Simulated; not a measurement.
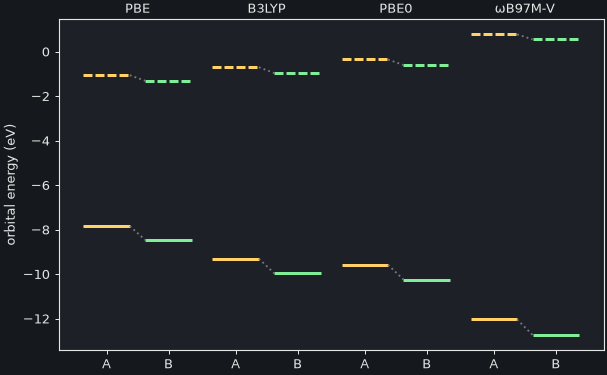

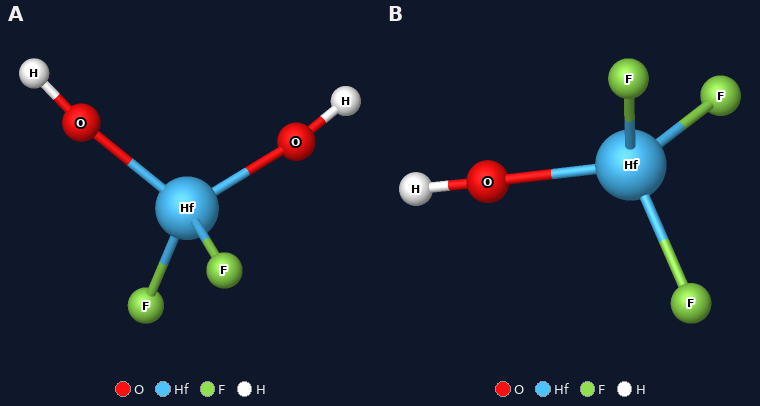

One change: A, HfH₂O₂F₂ (SMILES [OH][Hf]([OH])([F])[F]), becomes B, HfHOF₃ (SMILES [OH][Hf]([F])([F])[F]). OH on Hf is replaced by F. HOMO (solid) and LUMO (dashed) computed in def2-TZVPP at PBE0-D4/def2-TZVP geometries, both minima by their frequencies, gas phase. Empty levels above zero depend strongly on the basis.

> What does the change do to HOMO and LUMO?

PBE: the HOMO falls by 0.62 eV, the LUMO falls by 0.25 eV, and the separation goes from 6.78 to 7.16 eV. B3LYP: the HOMO falls by 0.66 eV, the LUMO falls by 0.26 eV, and the separation goes from 8.60 to 9.00 eV. PBE0: the HOMO falls by 0.67 eV, the LUMO falls by 0.25 eV, and the separation goes from 9.23 to 9.64 eV. ωB97M-V: the HOMO falls by 0.70 eV, the LUMO falls by 0.23 eV, and the separation goes from 12.81 to 13.28 eV.

> Do the functionals agree on the effect?

They agree on the direction for both levels; the HOMO shift lies between −0.70 and −0.62 eV and the LUMO shift between −0.26 and −0.23 eV, while the separations themselves differ by up to 6.1 eV between functionals.

Caveats: core potentials past krypton; spin-orbit coupling is left out, and with Hf it can shift these values.
